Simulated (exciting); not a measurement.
# Core excitons at the Pb L₃ edge of PbO (Litharge), part 2 of 3

Aim: the Pb L₃ absorption edge of PbO (Litharge) with the electron–hole interaction treated explicitly, and what each term of the kernel does.

exciting sodium; X-ray absorption, core-level Bethe-Salpeter equation, exchange and statically screened direct term, Tamm-Dancoff, all-electron LAPW+lo PBE.

So far. Step 3 (A richer basis for the empty states): Against the first ground state the total energy moves by -17 meV an atom and the gap by -0.03 eV.

The database entry behind the starting cell differs from later determinations by our own check (an axis about 0.4 % long against later determinations), so it need not match the best structure at ambient conditions.

### 4. Screening, kernels and BSE for Pb atom 1

The absorber has 4 O at 2.33 Å (4-fold, site symmetry 4mm).

Input file input.xml:

```
<input>
  <title>PbO</title>
  <structure speciespath="." autormt="false" epslat="1.0e-5">
    <crystal>
      <basevect>7.5400072359 0.0000000000 0.0000000000</basevect>
      <basevect>0.0000000000 7.5400072359 0.0000000000</basevect>
      <basevect>0.0000000000 0.0000000000 9.4675278826</basevect>
    </crystal>
    <species speciesfile="Pb.xml" rmt="2.240">
      <atom coord="0.5000000000 0.0000000000 0.7600000000"/>
      <atom coord="0.0000000000 0.5000000000 0.2400000000"/>
    </species>
    <species speciesfile="O.xml" rmt="2.030">
      <atom coord="0.5000000000 0.5000000000 0.0000000000"/>
      <atom coord="0.0000000000 0.0000000000 0.0000000000"/>
    </species>
  </structure>
  <groundstate do="skip" xctype="GGA_PBE" ngridk="4 4 3" rgkmax="7" gmaxvr="14" nempty="8" swidth="0.001" maxscl="100" epsengy="1e-5"/>
  <xs xstype="BSE" ngridk="4 4 3" ngridq="4 4 3" vkloff="0.097 0.273 0.493" rgkmax="7" nempty="32" gqmax="3" lmaxapwwf="5" lmaxemat="3" broad="0.10657" tevout="true">
    <energywindow intv="473.712 475.329" points="439"/>
    <screening screentype="full" nempty="55"/>
    <BSE xas="true" xasspecies="1" xasatom="1" xasedge="L3" bsetype="singlet" nstlxas="1 28"/>
    <qpointset>
      <qpoint>0 0 0</qpoint>
    </qpointset>
    <plan>
      <doonly task="xsgeneigvec"/>
      <doonly task="writepmatxs"/>
      <doonly task="scrgeneigvec"/>
      <doonly task="scrwritepmat"/>
      <doonly task="screen"/>
      <doonly task="scrcoulint"/>
    </plan>
  </xs>
</input>
```

Input file input.xml for the exchange start (cutoff and plan only):

```
  gqmax="2"
  <plan>
    <doonly task="exccoulint"/>
  </plan>
```

Input file input.xml for the last start (plan only):

```
  <plan>
    <doonly task="bse"/>
  </plan>
```

Run with:

```
$ OMP_NUM_THREADS=1 mpirun -n 2 exciting
$ OMP_NUM_THREADS=1 mpirun -n 2 exciting
$ OMP_NUM_THREADS=2 exciting
```

Numbers of over 12 decimals in the logs are rounded to 6 here.

Output:

```text
| EXCITING SODIUM started for task xsgeneigvec ( 301)                          =
One-shot GS runs for BSE calculations
One-shot GS runs for k+qmt/2 grids
Info(xsgeneigvec): Generating eigenvectors for Q-point      1
Info(xsgeneigvec): Generation of eigenvectors finished
| EXCITING SODIUM started for task writepmatxs ( 320)                          =
Info(writepmatxs): Momentum matrix elements finished
| EXCITING SODIUM started for task scrgeneigvec ( 401)                         =
One-shot GS runs for BSE calculations
One-shot GS runs for k+qmt/2 grids
Info(xsgeneigvec): Generating eigenvectors for Q-point      1
Using screening GS parameters.
Info(xsgeneigvec): Generation of eigenvectors finished
| EXCITING SODIUM started for task scrwritepmat ( 420)                         =
Info(writepmatxs): Momentum matrix elements finished
Info(scrwritepmat): Momentum matrix elements for screening finished
| EXCITING SODIUM started for task screen ( 430)                               =
Info(screenlauncher): Calculating screening for unshifted q-grid.
Info(screenlauncher): Number of q points:      12
Info(screenlauncher): lowest (partially)  unoccupied state:     21
Info(screenlauncher): highest (partially) occupied state  :     20
Info(screenlauncher): number of occupied states considered:   20
Info(screenlauncher): number of unoccupied states considered:   56
Info(screenlauncher): Starting loop over q-points
Info(screenlauncher): Screening for unshifted q-grid finished
Info(screenlauncher): Screening finished
| EXCITING SODIUM started for task scrcoulint ( 440)                           =
Info(scrcoulintlauncher): Setting up screened Coulomb interaction matrix W.
Info(scrcoulintlauncher): Using momentum transfer vectors from list :   1 to  1
Info(scrcoulintlauncher): Calculating screened Coulomb interaction matrix W
Info(scrcoulintlauncher): Momentum transfer list index: iqmt=  1
Info(scrcoulintlauncher): Momentum transfer: vqmtl=   0.000   0.000   0.000
Info(scrcoulintlauncher): Calculating RR block of W
Info(scrcoulint): Inspecting occupations...
Info(setranges_modxs): Number of non-reduced k-points:       48
Info(setranges_modxs): Number of states considered:       53
Info(setranges_modxs): Number of (partially) occupied states:       68
Info(setranges_modxs): Highest (partially) occupied states:       20
Info(setranges_modxs): Number of (partially) unoccupied states:       33
Info(setranges_modxs): Lowest (partially) unoccupied states:       21
Info(scrcoulint): Selecting transitions...
Info(select_transitions): Inspecting transitions in the  band interval:
  lowest occupied state:   7
  highest occupied state:  10
  lowest unoccupied state:  21
  highest unoccupied state:  48
  Opening gap with a scissor of:      0.000/H      0.000/eV
Info(select_transitions): Number of participating transitions:    5376
Info(scrcoulint): Size of file SCCLI will be about     0.219818 GB
Info(scrcoulint): Using q-grid
Info(scrcoulint): Number of reduced q-points:     12
Info(scrcoulint): Number of non-reduced q-points:     48
Info(scrcoulint): Calculating W(G1,G2,qr) fourier coefficients
Info(scrcoulint): Calculating W matrix elements
Info(scrcoulintlauncher): Screened coulomb interaction finished for iqmt=   1
| EXCITING SODIUM started for task exccoulint ( 441)                           =
Info(exccoulintlauncher): Setting up exchange interaction matrix V.
Info(exccoulintlauncher): Using momentum transfer vectors from list :   1 to  1
Info(exccoulintlauncher):Calculating exchange interaction matrix V
Info(exccoulintlauncher): Momentum transfer list index: iqmt=  1
Info(exccoulintlauncher): Momentum transfer: vqmtl=   0.000   0.000   0.000
Info(exccoulintlauncher): Calculating RR block of V
Info(exccoulint): Inspecting occupations...
Info(setranges_modxs): Number of non-reduced k-points:       48
Info(setranges_modxs): Number of states considered:       53
Info(setranges_modxs): Number of (partially) occupied states:       68
Info(setranges_modxs): Highest (partially) occupied states:       20
Info(setranges_modxs): Number of (partially) unoccupied states:       33
Info(setranges_modxs): Lowest (partially) unoccupied states:       21
Info(exccoulint): Selecting transitions...
Info(select_transitions): Inspecting transitions in the  band interval:
  lowest occupied state:   7
  highest occupied state:  10
  lowest unoccupied state:  21
  highest unoccupied state:  48
  Opening gap with a scissor of:      0.000/H      0.000/eV
Info(select_transitions): Number of participating transitions:    5376
Info(exccoulint): Size of file EXCLI will be about     0.219818 GB
Info(exccoulint): Generating plane wave matrix elements for momentum transfer iqmt=   1
  Timing (in seconds)	   :    1230.370
Info(exccoulint): Generating V matrix elements
Info(exccoulint): Zeroing Coulomb potential at G+qmt index:  1
Info(exccoulintlauncher): Exchange interaction finished for iqmt=   1
| EXCITING SODIUM started for task bse ( 445)                                  =
Info(bselauncher): Init time:    1.189200
Info(bselauncher): Setting up and diagonalizing BSE Hamiltonian.
Info(bselauncher): Using momentum transfer vectors from list :   1 to  1
Info(bselauncher): Distributing qmt-points over   1 processes.
Info(bselauncher): BSE type: singlet
Info(bselauncher): Momentum transfer list index: iqmt=  1
Info(bselauncher): Momentum transfer: vqmtl=   0.000   0.000   0.000
Info(bse): Inspecting occupations...
Info(setranges_modxs): Number of non-reduced k-points:       48
Info(setranges_modxs): Number of states considered:       53
Info(setranges_modxs): Number of (partially) occupied states:       68
Info(setranges_modxs): Highest (partially) occupied states:       20
Info(setranges_modxs): Number of (partially) unoccupied states:       33
Info(setranges_modxs): Lowest (partially) unoccupied states:       21
Info(select_transitions): Inspecting transitions in the  band interval:
  lowest occupied state:   7
  highest occupied state:  10
  lowest unoccupied state:  21
  highest unoccupied state:  48
  Opening gap with a scissor of:      0.000/H      0.000/eV
Info(select_transitions): Number of participating transitions:    5376
Info(bse): Selecting transitions...
Info(bse):bsegap (eV): 12902.864671
Info(bse): Assembling BSE matrix
  RR/RA blocks of global BSE-Hamiltonian:
  Size of the Hamiltonian:    5376
  Number of k-points:      48
  Distributing matrix to   1 processes
  Local matrix shape   5376 x  5376
Info(bse): max local RAM needed for BSE matrices ~     0.430664 GB
Info(setup_bse_block): Setting up RR part of hamiltonian
Info(setup_bse_block): Singlet spin state
Info(bse): Diagonalizing RR Hamiltonian (TDA)
Info(bse): Invoking Lapack routine ZHEEVR
      5376 eigen solutions found in the interval:
         i1=       1 i2=    5376
Info(bse): Writing excition energies and oscillator strengths to text file.
Info(makespectrum_dist): Making spectrum using formula for coupling with time reversed AR basis.
Info(makespectrum_dist): Using formalism for vanishing momentum transfer.
Info(writederived): Writing quantities derived from the macroscopic dielectric function.
Info(bselauncher): Spectrum finished for iqmt=  1
Info(bselauncher): All done for BSE type singlet
```

The job ended after 33 min (2 MPI ranks of Arm Neoverse V2, shared host).

Wall time by task: xsgeneigvec 11 s, writepmatxs 15 s, scrgeneigvec 11 s, scrwritepmat 4.2 s, screen 3.5 min, scrcoulint 6.4 min, exccoulint 21 min, bse 2.2 min.

The Pb L₃ spectrum of Pb atom 1 (energy from the Kohn–Sham onset, core level to the lowest empty state found on the meshes used, 12902.36 eV; the ground-state mesh sets it, and the shifted mesh has its lowest transition 0.51 eV above it; Im ε scaled to the maximum of the singlet run; cut below the end of the band set):

```csv
E (eV),isotropic,ε ⊥ c,ε ∥ c
-11.0,0.05,0.04,0.05
-10.0,0.05,0.05,0.05
-9.0,0.06,0.06,0.06
-8.0,0.07,0.06,0.07
-7.0,0.08,0.07,0.08
-6.0,0.09,0.09,0.09
-5.0,0.11,0.10,0.11
-4.0,0.13,0.13,0.14
-3.0,0.16,0.16,0.18
-2.0,0.21,0.20,0.23
-1.0,0.27,0.26,0.30
0.0,0.33,0.31,0.36
1.0,0.37,0.36,0.39
2.0,0.39,0.39,0.41
3.0,0.42,0.42,0.43
4.0,0.46,0.46,0.47
5.0,0.52,0.51,0.52
6.0,0.59,0.59,0.59
7.0,0.67,0.68,0.65
8.0,0.75,0.77,0.71
9.0,0.84,0.86,0.79
10.0,0.92,0.94,0.89
11.0,0.98,0.99,0.97
12.0,1.00,0.99,1.01
13.0,0.98,0.97,1.01
14.0,0.95,0.94,0.98
15.0,0.91,0.90,0.93
16.0,0.87,0.85,0.89
17.0,0.83,0.82,0.85
18.0,0.81,0.80,0.83
19.0,0.80,0.79,0.81
```

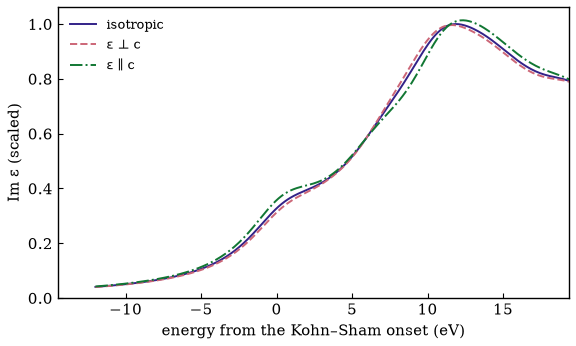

The Pb L₃ edge of Pb atom 1.

Maxima (height): 11.9 eV (1.00).

The Hamiltonian has 5376 rows. The lowest groups of eigenvalues and the brightest ones, on the scale above (the program counts from the shifted mesh's onset, 0.51 eV higher). Core spinors bring spin-forbidden partners, so dark means forbidden by spin or by symmetry, and the shifted mesh splits states that symmetry would keep together:

```csv
energy (eV),states within 10 meV,relative strength
-0.104,8,1.00
0.179,4,0.59
0.231,4,0.012
0.241,4,0.070
0.466,4,0.22
0.477,4,0.22
6.795,4,0.45
10.276,4,0.48
10.299,4,0.59
10.431,4,0.36
13.956,8,0.44
```

### 5. Independent particles

Changes to input.xml since step 4:

```diff
@@ -21,3 +21,3 @@
     <screening screentype="full" nempty="55"/>
-    <BSE xas="true" xasspecies="1" xasatom="1" xasedge="L3" bsetype="singlet" nstlxas="1 28"/>
+    <BSE xas="true" xasspecies="1" xasatom="1" xasedge="L3" bsetype="IP" nstlxas="1 28"/>
     <qpointset>
@@ -26,8 +26,3 @@
     <plan>
-      <doonly task="xsgeneigvec"/>
-      <doonly task="writepmatxs"/>
-      <doonly task="scrgeneigvec"/>
-      <doonly task="scrwritepmat"/>
-      <doonly task="screen"/>
-      <doonly task="scrcoulint"/>
+      <doonly task="bse"/>
     </plan>
```

Run with:

```
$ OMP_NUM_THREADS=2 exciting
```

Output:

```text
| EXCITING SODIUM started for task bse ( 445)                                  =
Info(bselauncher): Init time:    1.182411
Info(bselauncher): Setting up and diagonalizing BSE Hamiltonian.
Info(bselauncher): Using momentum transfer vectors from list :   1 to  1
Info(bselauncher): Distributing qmt-points over   1 processes.
Info(bselauncher): BSE type: IP
Info(bselauncher): Momentum transfer list index: iqmt=  1
Info(bselauncher): Momentum transfer: vqmtl=   0.000   0.000   0.000
Info(bse): Inspecting occupations...
Info(setranges_modxs): Number of non-reduced k-points:       48
[...]
highest unoccupied state:  48
  Opening gap with a scissor of:      0.000/H      0.000/eV
Info(select_transitions): Number of participating transitions:    5376
Info(bse): Selecting transitions...
Info(bse):bsegap (eV): 12902.864671
Info(bse): IP requested, nothing much to do
Info(bse): Writing excition energies and oscillator strengths to text file.
Info(makespectrum_dist): Making spectrum using formula for coupling with time reversed AR basis.
Info(makespectrum_dist): Using formalism for vanishing momentum transfer.
Info(writederived): Writing quantities derived from the macroscopic dielectric function.
Info(bselauncher): Spectrum finished for iqmt=  1
Info(bselauncher): All done for BSE type IP
```

Wall time 3 s (2 threads).

Maxima (height): 15.6 eV (0.98). Against the singlet run the r.m.s. difference is 21 %. Moving the earlier curve by +3.0 eV leaves 4 %. The highest maximum lies at 15.6 eV (0.98), against 11.9 eV (1.00).

### 6. Exchange alone

Changes to input.xml since step 5:

```diff
@@ -21,3 +21,3 @@
     <screening screentype="full" nempty="55"/>
-    <BSE xas="true" xasspecies="1" xasatom="1" xasedge="L3" bsetype="IP" nstlxas="1 28"/>
+    <BSE xas="true" xasspecies="1" xasatom="1" xasedge="L3" bsetype="RPA" nstlxas="1 28"/>
     <qpointset>
```

Run with:

```
$ OMP_NUM_THREADS=2 exciting
```

Output:

```text
| EXCITING SODIUM started for task bse ( 445)                                  =
Info(bselauncher): Init time:    1.189158
Info(bselauncher): Setting up and diagonalizing BSE Hamiltonian.
Info(bselauncher): Using momentum transfer vectors from list :   1 to  1
Info(bselauncher): Distributing qmt-points over   1 processes.
Info(bselauncher): BSE type: RPA
Info(bselauncher): Momentum transfer list index: iqmt=  1
Info(bselauncher): Momentum transfer: vqmtl=   0.000   0.000   0.000
Info(bse): Inspecting occupations...
Info(setranges_modxs): Number of non-reduced k-points:       48
[...]
Info(setup_bse_block): Setting up RR part of hamiltonian
Info(setup_bse_block): Using RPA approximation
Info(bse): Diagonalizing RR Hamiltonian (TDA)
Info(bse): Invoking Lapack routine ZHEEVR
      5376 eigen solutions found in the interval:
         i1=       1 i2=    5376
Info(bse): Writing excition energies and oscillator strengths to text file.
Info(makespectrum_dist): Making spectrum using formula for coupling with time reversed AR basis.
Info(makespectrum_dist): Using formalism for vanishing momentum transfer.
Info(writederived): Writing quantities derived from the macroscopic dielectric function.
Info(bselauncher): Spectrum finished for iqmt=  1
Info(bselauncher): All done for BSE type RPA
```

Run time: 2.1 min. Hardware: 2 threads.

Maxima (height): 15.6 eV (0.98). The spectrum is that of the independent-particle run within 1 %.

### 7. Direct term alone

Changes to input.xml since step 6:

```diff
@@ -21,3 +21,3 @@
     <screening screentype="full" nempty="55"/>
-    <BSE xas="true" xasspecies="1" xasatom="1" xasedge="L3" bsetype="RPA" nstlxas="1 28"/>
+    <BSE xas="true" xasspecies="1" xasatom="1" xasedge="L3" bsetype="triplet" nstlxas="1 28"/>
     <qpointset>
```

Run with:

```
$ OMP_NUM_THREADS=2 exciting
```

Output:

```text
| EXCITING SODIUM started for task bse ( 445)                                  =
Info(bselauncher): Init time:    1.178107
Info(bselauncher): Setting up and diagonalizing BSE Hamiltonian.
Info(bselauncher): Using momentum transfer vectors from list :   1 to  1
Info(bselauncher): Distributing qmt-points over   1 processes.
Info(bselauncher): BSE type: triplet
Info(bselauncher): Momentum transfer list index: iqmt=  1
Info(bselauncher): Momentum transfer: vqmtl=   0.000   0.000   0.000
Info(bse): Inspecting occupations...
[...]
Info(setup_bse_block): Setting up RR part of hamiltonian
Info(setup_bse_block): Triplet spin state
Info(bse): Diagonalizing RR Hamiltonian (TDA)
Info(bse): Invoking Lapack routine ZHEEVR
      5376 eigen solutions found in the interval:
         i1=       1 i2=    5376
Info(bse): Writing excition energies and oscillator strengths to text file.
Info(makespectrum_dist): Making spectrum using formula for coupling with time reversed AR basis.
Info(makespectrum_dist): Using formalism for vanishing momentum transfer.
Info(writederived): Writing quantities derived from the macroscopic dielectric function.
Info(bselauncher): Spectrum finished for iqmt=  1
Info(bselauncher): All done for BSE type triplet
```

The job ended after 2 min (2 threads).

Maxima (height): 11.9 eV (1.00). The spectrum is that of the singlet run within 1 %.

### 8. Ground state with other settings

In this try the input is made faulty on purpose, to show what that does.

Input file input.xml:

```
<input>
  <title>PbO</title>
  <structure speciespath="." autormt="false" epslat="1.0e-5">
    <crystal>
      <basevect>7.5400072359 0.0000000000 0.0000000000</basevect>
      <basevect>0.0000000000 7.5400072359 0.0000000000</basevect>
      <basevect>0.0000000000 0.0000000000 9.4675278826</basevect>
    </crystal>
    <species speciesfile="Pb.xml" rmt="2.240">
      <atom coord="0.5000000000 0.0000000000 0.7600000000"/>
      <atom coord="0.0000000000 0.5000000000 0.2400000000"/>
    </species>
    <species speciesfile="O.xml" rmt="2.030">
      <atom coord="0.5000000000 0.5000000000 0.0000000000"/>
      <atom coord="0.0000000000 0.0000000000 0.0000000000"/>
    </species>
  </structure>
  <groundstate do="fromscratch" xctype="GGA_PBE" ngridk="4 4 3" rgkmax="3.5" gmaxvr="14" nempty="8" swidth="0.001" maxscl="100" epsengy="1e-5"/>
</input>
```

Input file SPECIES.xml, added lines:

```
<lo l="L">  <!-- L = 0, 1, 2, and 3 from Cs on -->
  <wf matchingOrder="0" trialEnergy="0.1500" searchE="false"/>
  <wf matchingOrder="1" trialEnergy="0.1500" searchE="false"/>
  <wf matchingOrder="0" trialEnergy="0.9000" searchE="false"/>
</lo>
```

Run with:

```
$ OMP_NUM_THREADS=1 mpirun -n 2 exciting
```

Output:

```text
EXCITING SODIUM started
********************************************************************************
* Ground-state run starting from atomic densities                              *
********************************************************************************
+ Starting initialization                                                      +
[... lattice and species ...]
 Spin treatment                             :    spin-unpolarised
 Number of Bravais lattice symmetries       :      16
[...]
valence-band maximum at    1      0.0000  0.0000  0.0000
     conduction-band minimum at    6      0.5000  0.5000  0.0000
+ Self-consistent loop stopped                                                 +
 STATE.OUT is written
********************************************************************************
* Groundstate module stopped                                                   *
********************************************************************************
 Total time spent (seconds)                 :        29.01
| EXCITING SODIUM stopped                                                      =
[key lines of the parts left out:]
Total energy                               :    -42005.59633383
Fermi energy                               :         0.17389449
```

Run time: 30 s. Hardware: 2 MPI ranks.

Against the second ground state the total energy moves by 15227 meV an atom and the gap by -0.38 eV.

(Part 2 of 3 ends here.)

[Banner, clock and machine lines of the logs are left out without a mark of their own.]

[Logs are printed without paths, hosts, clocks, repeated set-up lines and the standing remarks that a program may print on its own settings, such as how far it seeks lower states.]

[Hosts, paths, dates, database ids (printed as entryN), source tags and the programs' standing remarks are cut or masked in the printed files.]
